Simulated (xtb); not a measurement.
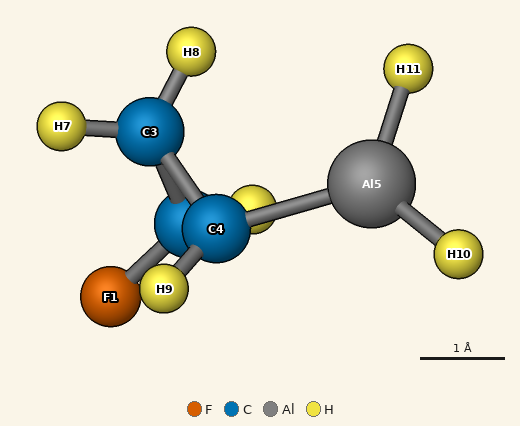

Fig. 1: The structure as given in the input (ball-and-stick view, seen at a tilt; atoms are numbered from 1 in the order of the input). Sticks mark near contacts. Bond lengths as drawn: Al–C 1.98 Å, Al–H 1.54 to 1.55 Å, C–C 1.48 to 1.53 Å, C–F 1.37 Å and C–H 1.08 to 1.09 Å.

Run report: C3H6AlF, molecular dynamics

- system: C3H6AlF
- method: GFN2-xTB (xtb 6.7.1)

The geometry was optimised with GFN2-xTB.

The input (struc.xyz)
```
11

F     -0.92799000     0.53848000     2.21134000
C     -0.08054000     0.27052000     1.17472000
C     -0.14653000    -1.07111000     0.55481000
C     -0.67270000     0.14584000    -0.20889000
Al     0.55452000     0.68362000    -1.67084000
H      0.87357000     0.76043000     1.34974000
H     -0.85648000    -1.77835000     0.95667000
H      0.79303000    -1.51060000     0.23307000
H     -1.76072000     0.21935000    -0.18956000
H      0.28111000     1.75012000    -2.75287000
H      1.94273000    -0.00830000    -1.65820000
```

File .CHRG
```
0
```

File .UHF
```
0
```

File xtb.inp
```
$md
   temp=200
   time=0.2
   step=0.5
   dump=20
   hmass=1
   shake=0
   nvt=false
$end
```

Run on 1 thread of Intel Xeon @ 2.70GHz, 189 GiB of memory available, shared host.

Command:
```bash
xtb --md --gfn 2 --input xtb.inp -- struc.xyz > struc.out
```

Log
```
* xtb version 6.7.1
   ID    Z sym.   atoms
    1    9 F      1
    2    6 C      2-4
    3   13 Al     5
    4    1 H      6-11

           -------------------------------------------------
          |                Calculation Setup                |
           -------------------------------------------------

          program call               : xtb --md --gfn 2 --input xtb.inp -- struc.xyz
          coordinate file            : struc.xyz
          omp threads                :                     1

           -------------------------------------------------
          |                 G F N 2 - x T B                 |
           -------------------------------------------------

      * Hamiltonian:
        H0-scaling (s, p, d)           1.850000    2.230000    2.230000
        zeta-weighting                 0.500000
      * Dispersion:
        s8                             2.700000
        a1                             0.520000
        a2                             5.000000
        s9                             5.000000
      * Repulsion:
        kExp                           1.500000    1.000000
        rExp                           1.000000
      * Coulomb:
        alpha                          2.000000
        third order                    shell-resolved
        anisotropic                    true
        a3                             3.000000
        a5                             4.000000
        cn-shift                       1.200000
        cn-exp                         4.000000
        max-rad                        5.000000

          ...................................................
          :                      SETUP                      :
          :.................................................:
          :  # basis functions                  32          :
          :  # atomic orbitals                  31          :
          :  # shells                           17          :
          :  # electrons                        28          :
          :  max. iterations                   250          :
          :  Hamiltonian                  GFN2-xTB          :
          :  restarted?                      false          :
          :  GBSA solvation                  false          :
          :  PC potential                    false          :
          :  electronic temp.          300.0000000     K    :
          :  accuracy                    1.0000000          :
          :  -> integral cutoff          0.2500000E+02      :
          :  -> integral neglect         0.1000000E-07      :
          :  -> SCF convergence          0.1000000E-05 Eh   :
          :  -> wf. convergence          0.1000000E-03 e    :
          :  Broyden damping             0.4000000          :
          :  net charge                          0          :
          :  unpaired electrons                  0          :
          ...................................................

 iter      E             dE          RMSdq      gap      omega  full diag
   1    -15.2991296 -0.152991E+02  0.142E+01    3.45       0.0  T
   2    -15.3715339 -0.724043E-01  0.888E+00    4.10       1.0  T
   3    -15.3656347  0.589919E-02  0.346E+00    4.04       1.0  T
   4    -15.3830949 -0.174602E-01  0.128E+00    4.69       1.0  T
   5    -15.3850200 -0.192506E-02  0.522E-01    4.68       1.0  T
   6    -15.3853825 -0.362534E-03  0.264E-01    4.66       1.0  T
   7    -15.3854555 -0.729544E-04  0.931E-02    4.61       1.0  T
   8    -15.3854629 -0.747612E-05  0.516E-02    4.64       1.0  T
   9    -15.3854715 -0.857212E-05  0.782E-03    4.63       3.9  T
  10    -15.3854716 -0.616424E-07  0.222E-03    4.63      13.6  T
  11    -15.3854716 -0.236370E-08  0.154E-03    4.63      19.5  T
  12    -15.3854716 -0.161136E-08  0.602E-04    4.63      50.1  T
  13    -15.3854716 -0.545269E-09  0.988E-05    4.63     305.3  T

   *** convergence criteria satisfied after 13 iterations ***

         #    Occupation            Energy/Eh            Energy/eV
      -------------------------------------------------------------
         1        2.0000           -0.8093215             -22.0228
       ...           ...                  ...                  ...
         8        2.0000           -0.5088643             -13.8469
         9        2.0000           -0.4826673             -13.1340
        10        2.0000           -0.4756329             -12.9426
        11        2.0000           -0.4413942             -12.0109
        12        2.0000           -0.4279538             -11.6452
        13        2.0000           -0.4218467             -11.4790
        14        2.0000           -0.4005778             -10.9003 (HOMO)
        15                         -0.2304590              -6.2711 (LUMO)
        16                         -0.2181912              -5.9373
        17                         -0.1954923              -5.3196
        18                         -0.1550575              -4.2193
        19                         -0.1471260              -4.0035
       ...                                ...                  ...
        31                          1.0431411              28.3853
      -------------------------------------------------------------
                  HL-Gap            0.1701188 Eh            4.6292 eV
             Fermi-level           -0.3155184 Eh           -8.5857 eV

 SCC (total)                   0 d,  0 h,  0 min,  0.011 sec
 SCC setup                      ...        0 min,  0.000 sec (  1.539%)
 Dispersion                     ...        0 min,  0.000 sec (  0.587%)
 classical contributions        ...        0 min,  0.000 sec (  0.189%)
 integral evaluation            ...        0 min,  0.002 sec ( 14.331%)
 iterations                     ...        0 min,  0.005 sec ( 46.825%)
 molecular gradient             ...        0 min,  0.004 sec ( 35.322%)
 printout                       ...        0 min,  0.000 sec (  1.087%)

         :::::::::::::::::::::::::::::::::::::::::::::::::::::
         ::                     SUMMARY                     ::
         :::::::::::::::::::::::::::::::::::::::::::::::::::::
         :: total energy             -15.237186512419 Eh    ::
         :: gradient norm              0.000201194217 Eh/a0 ::
         :: HOMO-LUMO gap              4.629168612325 eV    ::
         ::.................................................::
         :: SCC energy               -15.385466724930 Eh    ::
         :: -> isotropic ES            0.038743798105 Eh    ::
         :: -> anisotropic ES          0.004191026689 Eh    ::
         :: -> anisotropic XC         -0.007721876159 Eh    ::
         :: -> dispersion             -0.005516336166 Eh    ::
         :: repulsion energy           0.148280212511 Eh    ::
         :: add. restraining           0.000000000000 Eh    ::
         :: total charge               0.000000000000 e     ::
         :::::::::::::::::::::::::::::::::::::::::::::::::::::

           -------------------------------------------------
          |                Property Printout                |
           -------------------------------------------------

    * Orbital Energies and Occupations

         #    Occupation            Energy/Eh            Energy/eV
      -------------------------------------------------------------
         1        2.0000           -0.8093215             -22.0228
         2        2.0000           -0.6634911             -18.0545
         3        2.0000           -0.5921218             -16.1125
         4        2.0000           -0.5802307             -15.7889
         5        2.0000           -0.5572767             -15.1643
         6        2.0000           -0.5320822             -14.4787
         7        2.0000           -0.5147220             -14.0063
         8        2.0000           -0.5088643             -13.8469
         9        2.0000           -0.4826673             -13.1340
        10        2.0000           -0.4756329             -12.9426
        11        2.0000           -0.4413942             -12.0109
        12        2.0000           -0.4279538             -11.6452
        13        2.0000           -0.4218467             -11.4790
        14        2.0000           -0.4005778             -10.9003 (HOMO)
        15                         -0.2304590              -6.2711 (LUMO)
        16                         -0.2181912              -5.9373
        17                         -0.1954923              -5.3196
        18                         -0.1550575              -4.2193
        19                         -0.1471260              -4.0035
        20                         -0.1119180              -3.0454
        21                         -0.0302432              -0.8230
        22                          0.0561706               1.5285
        23                          0.1113748               3.0307
        24                          0.1368084               3.7227
        25                          0.2247681               6.1163
       ...                                ...                  ...
        31                          1.0431411              28.3853
      -------------------------------------------------------------
                  HL-Gap            0.1701188 Eh            4.6292 eV
             Fermi-level           -0.3155184 Eh           -8.5857 eV

     #   Z          covCN         q      C6AA      α(0)
     1   9 F        0.784    -0.247    11.728     4.045
     2   6 C        3.689     0.155    18.260     6.116
     3   6 C        3.838    -0.073    21.875     6.654
     4   6 C        3.713    -0.156    23.658     6.950
     5  13 Al       2.661     0.381    93.518    19.739
     6   1 H        0.925     0.032     2.557     2.501
     7   1 H        0.926     0.064     2.156     2.296
     8   1 H        0.925     0.060     2.195     2.317
     9   1 H        0.924     0.073     2.058     2.243
    10   1 H        0.882    -0.140     7.204     4.201
    11   1 H        0.880    -0.149     7.688     4.340

 Mol. C6AA /au·bohr⁶  :       1425.713153
 Mol. C8AA /au·bohr⁸  :      47849.408808
 Mol. α(0) /au        :         61.402632

Wiberg/Mayer (AO) data.
largest (>0.10) Wiberg bond orders for each atom

 ---------------------------------------------------------------------------
     #   Z sym  total        # sym  WBO       # sym  WBO       # sym  WBO
 ---------------------------------------------------------------------------
     1   9 F    1.028 --     2 C    0.932
     2   6 C    3.865 --     3 C    0.991     6 H    0.951     1 F    0.932
                             4 C    0.924
     3   6 C    3.947 --     2 C    0.991     7 H    0.973     8 H    0.949
                             4 C    0.912
     4   6 C    3.858 --     5 Al   0.984     9 H    0.926     2 C    0.924
                             3 C    0.912
     5  13 Al   3.050 --     4 C    0.984    10 H    0.900    11 H    0.897
     6   1 H    0.999 --     2 C    0.951
     7   1 H    0.996 --     3 C    0.973
     8   1 H    0.996 --     3 C    0.949
     9   1 H    0.995 --     4 C    0.926
    10   1 H    0.981 --     5 Al   0.900
    11   1 H    0.978 --     5 Al   0.897
 ---------------------------------------------------------------------------

Topologies differ in total number of bonds
Writing topology from bond orders to xtbtopo.mol

molecular dipole:
                 x           y           z       tot (Debye)
 q only:        0.203      -0.343      -0.512
   full:        0.216      -0.395      -0.418       1.563
molecular quadrupole (traceless):
                xx          xy          yy          xz          yz          zz
 q only:        0.938       1.177       2.926       3.925      -0.323      -3.864
  q+dip:        2.670       1.708       2.894       4.167      -1.331      -5.565
   full:        0.874       3.471       3.865       5.516       2.148      -4.739

           -------------------------------------------------
          | TOTAL ENERGY              -15.237186512419 Eh   |
          | GRADIENT NORM               0.000201194217 Eh/α |
          | HOMO-LUMO GAP               4.629168612325 eV   |
           -------------------------------------------------
           -------------------------------------------------
          |               Molecular Dynamics                |
           -------------------------------------------------
 trajectories on xtb.trj or xtb.trj.<n>

 MD time /ps        :    0.20
 dt /fs             :    0.50
 SCC accuracy       :    2.00
 temperature /K     :  200.00
 max steps          :   400
 block length (av.) :  5000
 dumpstep(trj) /fs  :   20.00    40
 dumpstep(coords)/fs: 1000.00  2000
 H atoms mass (amu) :     1
 # deg. of freedom  :    33
 SHAKE off
         time (ps)    <Epot>      Ekin   <T>   T     Etot       error
      0    0.00      0.00000   0.0551    0.    0.   -15.18208    0.0000
    200    0.10    -15.13784   0.0237  489.  453.   -15.18866    0.0008
 average properties
 Epot               :  -15.175948853918920
 Epot (accurate SCC):  -15.213028607729939
 Ekin               :   2.5937572700732752E-002
 Etot               :  -15.150011281218188
 T                  :   496.39062926781168
 normal exit of md()

------------------------------------------------------------------------
------------------------------------------------------------------------
 total:
 *  cpu-time:     0 d,  0 h,  0 min,  2.004 sec
 * ratio c/w:     0.999 speedup
 SCF:
 *  cpu-time:     0 d,  0 h,  0 min,  0.010 sec
 * ratio c/w:     0.908 speedup
 MD:
 *  cpu-time:     0 d,  0 h,  0 min,  1.979 sec
 * ratio c/w:     1.000 speedup
```

Standard error
```
normal termination of xtb
```

Trajectory as extended XYZ (Å, eV, eV/Å), 10 frames, from step=0 to step=9
```
11
Properties=species:S:1:pos:R:3 step=0 time_fs=0.0 energy=-414.62497
F    -0.9280    0.5385    2.2113
C    -0.0805    0.2705    1.1747
C    -0.1465   -1.0711    0.5548
C    -0.6727    0.1458   -0.2089
Al    0.5545    0.6836   -1.6708
H     0.8736    0.7604    1.3497
H    -0.8565   -1.7784    0.9567
H     0.7930   -1.5106    0.2331
H    -1.7607    0.2193   -0.1896
H     0.2811    1.7501   -2.7529
H     1.9427   -0.0083   -1.6582
11
Properties=species:S:1:pos:R:3 step=1 time_fs=20.0 energy=-414.01189
F    -0.9952    0.5296    2.2735
C    -0.1287    0.2510    1.2639
C    -0.0192   -0.9882    0.4221
C    -0.6972    0.2447   -0.1465
Al    0.5475    0.6219   -1.7251
H     0.8687    0.8469    1.3841
H    -0.5004   -1.8989    0.7428
H     0.9757   -1.1573    0.0940
H    -1.7059    0.1911    0.0983
H     0.9273    1.9128   -2.4374
H     1.5560   -0.5393   -1.8603
11
Properties=species:S:1:pos:R:3 step=2 time_fs=40.0 energy=-414.13779
F    -1.0129    0.3981    2.2791
C    -0.1325    0.4012    1.2317
C     0.0314   -0.9079    0.5178
C    -0.6398    0.3501   -0.2039
Al    0.5480    0.5555   -1.6997
H     0.8283    0.9781    1.4814
H    -0.6358   -1.7357    0.7613
H     1.0078   -1.2745    0.1906
H    -1.7171    0.2903   -0.4678
H     0.9893    1.9384   -2.1359
H     0.7196   -0.5846   -2.6770
11
Properties=species:S:1:pos:R:3 step=3 time_fs=60.0 energy=-414.09321
F    -1.0465    0.2910    2.2503
C    -0.0920    0.5130    1.2578
C     0.0269   -0.8432    0.5638
C    -0.6269    0.3529   -0.1254
Al    0.5449    0.5491   -1.7862
H     0.6515    1.1436    1.6377
H    -0.6379   -1.5760    1.0326
H     1.0525   -1.2397    0.3344
H    -1.7834    0.3094   -0.1910
H     1.6278    1.6474   -1.8824
H     0.4177   -0.6175   -2.7068
11
Properties=species:S:1:pos:R:3 step=4 time_fs=80.0 energy=-414.09999
F    -1.0989    0.3515    2.2707
C    -0.1437    0.3765    1.3175
C     0.1232   -0.8051    0.5618
C    -0.5825    0.3770   -0.1238
Al    0.5220    0.5492   -1.8074
H     0.5748    1.0189    1.6222
H    -0.3840   -1.7171    0.8663
H     1.1791   -0.8831    0.1991
H    -1.6748    0.2404   -0.0541
H     1.9483    1.0588   -1.9096
H     0.2295   -0.3100   -3.0254
11
Properties=species:S:1:pos:R:3 step=5 time_fs=100.0 energy=-413.94865
F    -1.1711    0.4184    2.2975
C    -0.1657    0.3686    1.2949
C     0.2507   -0.8441    0.4983
C    -0.4835    0.3651   -0.1399
Al    0.4911    0.5155   -1.7744
H     0.6890    0.9687    1.6458
H    -0.3345   -1.7599    0.5602
H     1.2785   -1.0108    0.3027
H    -1.4653    0.0394   -0.3452
H     1.8909    1.0966   -1.6981
H    -0.4369    0.4170   -2.9371
11
Properties=species:S:1:pos:R:3 step=6 time_fs=120.0 energy=-414.02982
F    -1.1528    0.3756    2.1689
C    -0.1017    0.4179    1.3496
C     0.2237   -0.8798    0.6452
C    -0.5395    0.2597   -0.0962
Al    0.4755    0.6010   -1.8003
H     0.7480    1.1347    1.7325
H    -0.1602   -1.8314    0.9499
H     1.2802   -0.9605    0.5307
H    -1.6459    0.2233   -0.2598
H     1.9096    0.0913   -2.0734
H    -0.2099    0.7010   -3.1582
11
Properties=species:S:1:pos:R:3 step=7 time_fs=140.0 energy=-414.04180
F    -1.1675    0.3493    2.1628
C    -0.0765    0.4645    1.3312
C     0.2364   -0.8705    0.7701
C    -0.4754    0.1754   -0.1198
Al    0.4555    0.6124   -1.8646
H     0.6039    1.3242    1.6667
H    -0.4308   -1.5880    1.2213
H     1.1813   -1.3747    0.4673
H    -1.6179   -0.0186   -0.1260
H     1.7779   -0.1471   -1.7428
H     0.0029    1.6971   -2.9079
11
Properties=species:S:1:pos:R:3 step=8 time_fs=160.0 energy=-414.16491
F    -1.1502    0.4376    2.2221
C    -0.2015    0.4145    1.2362
C     0.2333   -0.8976    0.7876
C    -0.4276    0.0790   -0.1862
Al    0.4544    0.6270   -1.8157
H     0.5997    1.0494    1.5164
H    -0.2112   -1.8385    1.0521
H     1.3580   -0.9085    0.6429
H    -1.4460   -0.2484   -0.2328
H     1.5013   -0.1873   -2.6439
H     0.3801    2.0382   -2.4736
11
Properties=species:S:1:pos:R:3 step=9 time_fs=180.0 energy=-413.81754
F    -1.1919    0.5473    2.2218
C    -0.1651    0.3558    1.2454
C     0.3405   -0.9520    0.7281
C    -0.5539   -0.1092   -0.1501
Al    0.5118    0.6889   -1.8115
H     0.3568    1.2346    1.2627
H    -0.1524   -1.7794    1.2314
H     1.4299   -1.0497    0.5990
H    -1.5235   -0.4757   -0.3217
H     0.6920   -0.4195   -2.8471
H     0.4146    2.2622   -2.0017
```

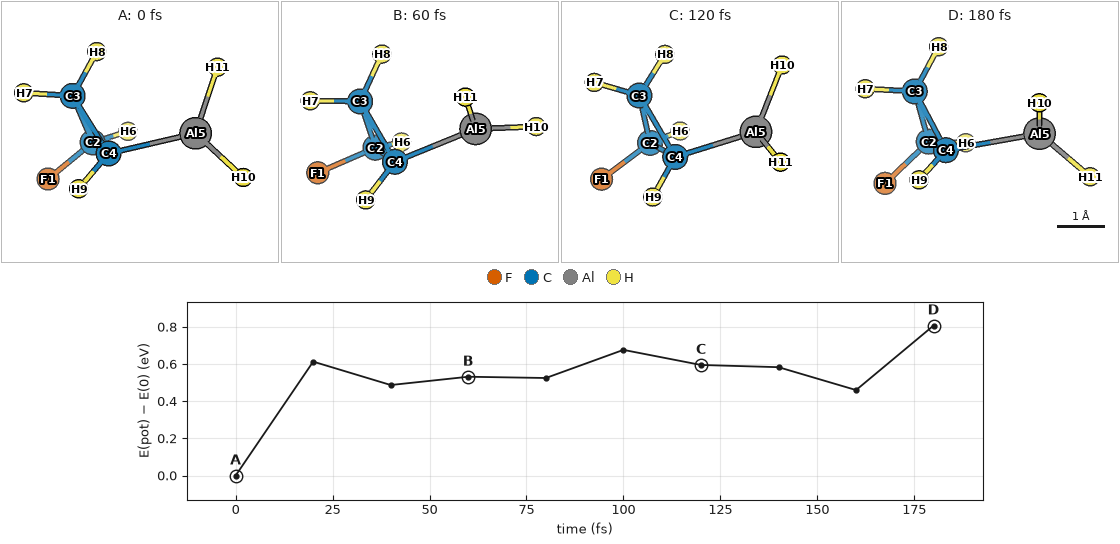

Fig. 2: Frames of the molecular dynamics (ball-and-stick, seen at a tilt) above the curves, on which the letters mark them. The trajectory kept here has 10 frames over 180 fs. The potential energy ends 0.807 eV above its first value. After an unweighted best fit of the last frame on the first, the root-mean-square displacement is 0.87 Å, and H11 has moved furthest (2.04 Å).

Summary

| quantity | value |
| --- | --- |
| outcome | finished |
| trajectory | 10 frames kept, 180 fs |
| electrons treated | 28 |
| potential energy (first step) | −15.237187 hartree |
| dispersion energy (first step) | −0.005516 hartree |
| basis functions (first step) | 32 |
| wall time | 2.1 s |
| peak memory | 0.071 GiB |

Settings chosen away from the usual ones: method = gfn2-xtb; task = md; geo = {"prev": "A"}; x = {"md_temperature": 200, "md_time": 0.2, "time_step": 0.5, "md_dump": 20, "hydrogen_mass": 1, "shake": 0, "nvt": "false"}. So short a trajectory is not equilibrated.
